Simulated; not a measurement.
**Run report: FeAgSe$_{2}$, single-point calculation (part 1 of 3)**

System: FeAgSe$_{2}$ (R-3m, 8 atoms in the cell).
Method: DFT LDA+U+J, scalar-relativistic, plane waves, PAW, U = 2 eV, J = 0.5 eV on Fe atom 2 d; U = 2 eV, J = 0.5 eV on Fe atom 6 d, spin-polarised.

The structure was built on a prototype by a generator; it need not be a known phase. It belongs to a series of runs on one base structure; here: site moments held. Figures and captions count atoms from 1; the log counts them from 0 in places.

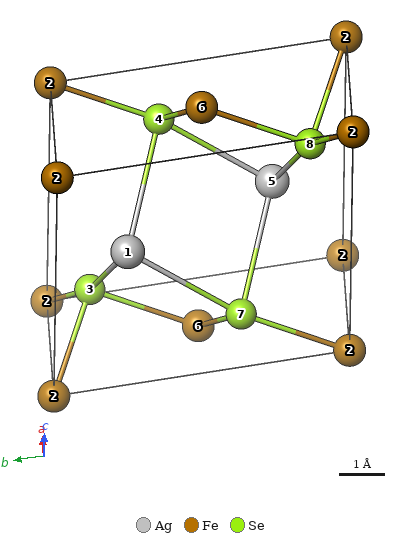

The input geometry (ball-and-stick view of the reduced cell, seen at an oblique angle; atoms are numbered from 1 in the order of the input). An atom can appear more than once, as a periodic image. Near neighbours in the periodic cell (some may lie outside the picture): Ag has 6 Se at 3.09 Å; Fe has 6 Se at 2.66 Å; Se has 3 Ag at 3.09 Å and 3 Fe at 2.66 Å.

### Results in brief

| quantity | value |
| --- | --- |
| outcome | converged |
| space group (tolerance 0.01 Å) | R-3m (166) |
| electrons treated | 134 |
| free energy | −45284.9762 eV |
| Fermi energy | 8.622 eV |
| gap on the k-point mesh | none (metallic) |
| net moment of the cell | 6.72 μB |
| integrated absolute moment | 6.91 μB |
| pressure | −13.27 GPa |
| largest force (length of the vector) | 0.004 eV/Å |
| hardware | 4 threads of Arm Neoverse N1, 16 GiB of memory available, shared host |
| wall time | 2.7 min (CPU time 11 min) |
| peak memory | 1.3 GiB |

### Notes

Notes on the run: the typed occupations were not kept; the state was not tested for a lower one; the SCF threshold is looser than advised for the printed stress. The cell is under a tension of 13.3 GPa at this level, so it is not at its equilibrium volume.

### The input
```yaml
crystal:
  lattice:
    - [1.94928469, 1.12542004, 7.07664725]
    - [-1.94928469, 1.12542004, 7.07664725]
    - [0.0, -4.50168016, 14.1532945]
  atoms:
    - { symbol: Ag, position: [0.5, 0.5, 0.25] }
    - { symbol: Fe, position: [0.0, 0.0, 0.0], spin: 3.12 }
    - { symbol: Se, position: [0.2667, 0.2667, 0.13335] }
    - { symbol: Se, position: [0.7333, 0.7333, 0.36665] }
    - { symbol: Ag, position: [0.5, 0.5, 0.75] }
    - { symbol: Fe, position: [0.0, 0.0, 0.5], spin: 3.12 }
    - { symbol: Se, position: [0.2667, 0.2667, 0.63335] }
    - { symbol: Se, position: [0.7333, 0.7333, 0.86665] }
basis:
  ecutwfc: 420
  ecutrho_ratio: 4
kpoints:
  mp_grid: { grid: [6, 6, 3] }
hamiltonian:
  xc: lda
  hubbard:
    sites:
      - { site: 1, l: d, u: 2.0, j: 0.5, starting_ns: [{ spin: up, occupation_matrix: s1up }, { spin: down, occupation_matrix: s1down }] }
      - { site: 5, l: d, u: 2.0, j: 0.5, starting_ns: [{ spin: up, occupation_matrix: s5up }, { spin: down, occupation_matrix: s5down }] }
    occupation_matrices:
      s1up:
        matrix:
          - [0.97, 0.0, 0.0, 0.0, 0.0]
          - [0.0, 0.97, 0.0, 0.0, 0.0]
          - [0.0, 0.0, 0.97, 0.0, 0.0]
          - [0.0, 0.0, 0.0, 0.97, 0.0]
          - [0.0, 0.0, 0.0, 0.0, 0.97]
      s1down:
        matrix:
          - [0.02, 0.0, 0.0, 0.0, 0.0]
          - [0.0, 0.02, 0.0, 0.0, 0.0]
          - [0.0, 0.0, 0.02, 0.0, 0.0]
          - [0.0, 0.0, 0.0, 0.02, 0.0]
          - [0.0, 0.0, 0.0, 0.0, 0.02]
      s5up:
        matrix:
          - [0.97, 0.0, 0.0, 0.0, 0.0]
          - [0.0, 0.97, 0.0, 0.0, 0.0]
          - [0.0, 0.0, 0.97, 0.0, 0.0]
          - [0.0, 0.0, 0.0, 0.97, 0.0]
          - [0.0, 0.0, 0.0, 0.0, 0.97]
      s5down:
        matrix:
          - [0.02, 0.0, 0.0, 0.0, 0.0]
          - [0.0, 0.02, 0.0, 0.0, 0.0]
          - [0.0, 0.0, 0.02, 0.0, 0.0]
          - [0.0, 0.0, 0.0, 0.02, 0.0]
          - [0.0, 0.0, 0.0, 0.0, 0.02]
    ns_hold: { iters: 8 }
scf:
  occupations: { method: gaussian, width: 0.05 }
  lower_state_search: "off"
  max_iter: 150
output:
  forces: true
  stress: true
  eigenvalues: true
  populations: true
  hubbard: { sites: [{ site: 1, l: d }, { site: 5, l: d }] }
magnetization:
  spin_polarized: true
  spin_locking: { lock_spins: true }
```

Command:
```bash
dft run input.yaml --threads 4 --pin off --max-ram 6144MiB --backend cpu --events-out ev --progress --plain --runs-dir out
```

### The program's output
```
Warning: output.stress: scf.convergence.dr2_threshold = 1e-7 eV (the SCF's general default) is looser than the 8e-10 eV advised for a printed stress (1e-10 eV for each atom of the cell: 8). What an SCF threshold leaves in a stress goes as its square root, and in the free energy as the threshold itself, and one threshold admits the most on a small cell: of the crystals measured, under no hybrid functional and no lock of the moments, on runs that ended without the residual-converged pass, on stresses that held no estimate of that error, the worst erred by over 100 MPa in a component at 1e-7 eV an atom and by under 5 at 1e-10. Set scf.convergence.dr2_threshold to 8e-10 eV or tighter. The threshold is an SCF's pass mark: one that does not reach it within its budget of iterations ends unconverged, or closes short of it on a stop that the run arms, and scf.convergence.dr2_threshold's page says what that costs each kind of run
Warning: output.stress: the lock of the moments that magnetization.spin_locking holds to the close lets an SCF meet its threshold on dr2 anywhere within the lock's freeze window, and the stress can move with the moments there: no threshold on dr2 bounds that. The window is the square root of the freeze energy over magnetization.spin_locking.lambda. Set magnetization.spin_locking.freeze_energy_tol to 1e-7 of magnetization.spin_locking.lambda or tighter (1e-7 eV at magnetization.spin_locking.lambda's default), and hold the SCF's own gates tight with it: the threshold on dr2 and, on a non-collinear run, whose gate on the magnetisation can be let go, scf.convergence.magnetization_residual_energy_tol, under 2e-7 eV over the cell's volume in cubic angstroms (a run under these bars is not thereby shown to hold its stress)
basis.fft_grid_basis auto: the FFT boxes are laid along the combinations [[1, -1, 0], [0, 1, 0], [-1, -1, 1]] of the cell's own vectors, 3.899, 7.426 and 6.753 Å long. The dense box has 27×50×48 points. Along the cell's own vectors, as sized, it would have 50×50×100, 3.86 times as many. Of the 8 symmetry operations that the crystal satisfies within crystal.symmetry.tolerance (time reversal apart; of a slab, those that keep its plane) the dense box along the cell's own vectors carries 8, and the one as laid loses 6 of those. basis.fft_grid_basis: typed keeps the cell's own vectors: state it where this run's energies or levels are differenced outside the engine with another run's, or held beside a run that keeps those vectors.
Ag: projections on atomic orbitals take those of the free atom [Ar 3d10] 4s2 4p6 4d10 5s1, of charge +0.00 (hamiltonian.pseudopotentials.projection_atoms); the dataset's partial waves leave at most 1.2e-5 of an orbital's norm unspanned inside its sphere
Fe: projections on atomic orbitals take those of the free atom [Ne] 3s2 3p6 3d6 4s2, of charge +0.00 (hamiltonian.pseudopotentials.projection_atoms); the dataset's partial waves leave at most 1.1e-6 of an orbital's norm unspanned inside its sphere
Se: projections on atomic orbitals take those of the free atom [Ar] 3d10 4s2 4p4, of charge +0.00 (hamiltonian.pseudopotentials.projection_atoms); the dataset's partial waves leave at most 2.3e-6 of an orbital's norm unspanned inside its sphere
Engine: dft, aarch64-unknown-linux-gnu
Pseudopotentials: kind: paw
Pseudopotential: Ag, paw, valence charge 19, recommended cutoff 420 eV (normal), Ag.paw
Pseudopotential: Fe, paw, valence charge 16, recommended cutoff 420 eV (normal), Fe.paw
Pseudopotential: Se, paw, valence charge 16, recommended cutoff 420 eV (normal), Se.paw
Functional definition: SPW92
  exchange = slater_x
  correlation = pw_c
Crystal: 8 atoms, lattice volume = 186.294 Å³
Basis set: ecut = 420 eV, 3649 PW (Γ), FFT grids on a1−a2, a2, −a1−a2+a3
Bands: 85, of which v1, the nominal top of the filled ones, is band 67 counted from 1 (66 counted from 0)
Symmetry: 8 space group operations
Space group: R-3m (ITA 166), of the structure as read, at distance tolerance 5.7e-5 Å
Magnetic group: BNS 166.97 (UNI 1327), of the structure as read, at distance tolerance 5.7e-5 Å
k-points: 34 of 108
Non-local potential: Ag, projectors of the file, l = 0: 3, l = 1: 2, l = 2: 2, l = 3: 1
Non-local potential: Fe, projectors of the file, l = 0: 3, l = 1: 2, l = 2: 3, l = 3: 1
Non-local potential: Se, projectors of the file, l = 0: 2, l = 1: 2, l = 2: 3, l = 3: 1
PAW form: soft (Blöchl's): semilocal exchange-correlation on the pseudo side does not see the compensation charge
PAW frozen core: Ag, regenerated for the run's functional, and the local potential with it (the file was generated under x = pbe(κ = 0.804, μ = 0.2195149727645171), c = pbe(β = 0.06672455060314922))
PAW frozen core: Fe, regenerated for the run's functional, and the local potential with it (the file was generated under x = pbe(κ = 0.804, μ = 0.2195149727645171), c = pbe(β = 0.06672455060314922))
PAW frozen core: Se, regenerated for the run's functional, and the local potential with it (the file was generated under x = pbe(κ = 0.804, μ = 0.2195149727645171), c = pbe(β = 0.06672455060314922))
PAW one-centre angular grid: Ag, 590 points (default); XC on 64 Gauss nodes
PAW one-centre angular grid: Fe, 590 points (default); XC on 64 Gauss nodes
PAW one-centre angular grid: Se, 590 points (default); XC on 64 Gauss nodes
Initial density: superposition of atomic densities (chi_scale 0.1, normalization cell, long waves kept (reshape's long-wave potential 0.20 eV rms))
Starting moments: Σ|m| = 6.24 μB on 2 of 8 sites
Initial wavefunctions: pseudopotential atomic-orbital guess
Functional: x = slater, c = lda
```
